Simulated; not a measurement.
# The atoms of 46B₂O₃–32SiO₂–11MgO–11CaO (mol %) glass

A 46B₂O₃–32SiO₂–11MgO–11CaO (mol %) glass at 2.52 g/cm³. 137 atoms were held at 3000 K as a melt, then quenched to 300 K at 1000 K/ps, with Guillot and Sator's pair potential (2007) with the boron terms of Wang and co-workers (2018). After that the atoms were relaxed with PBE in the fixed cell. The frame is the periodic cell; solids at its faces reach over the edge.

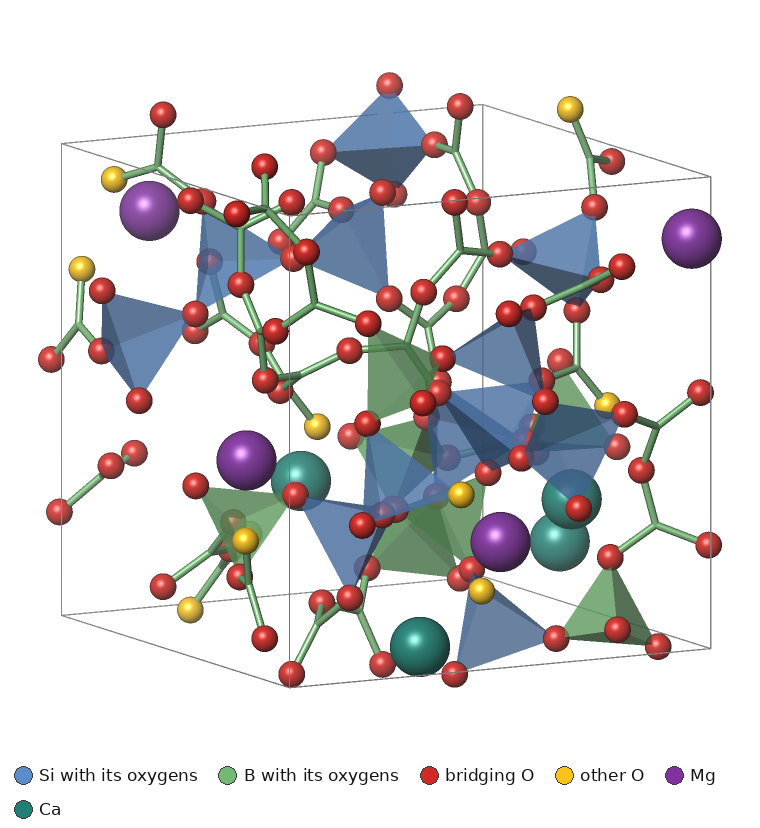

Each solid has a Si or B atom inside and that atom's oxygens at its corners; atoms with fewer than four oxygens are drawn with sticks. 73 of the 83 oxygens (red) bridge: they belong to two or more such atoms. The other 10 (yellow) don't. Neighbouring groups share one corner each, never an edge.

Values given without a source come from calculations.

Run time: 5.6 min on 4 threads of Arm Neoverse V2, shared host (relaxation of atoms, PBE, Ca4Mg4Si12B34O83, 137 atoms, k-mesh 1×1×1, cutoff 420 eV).
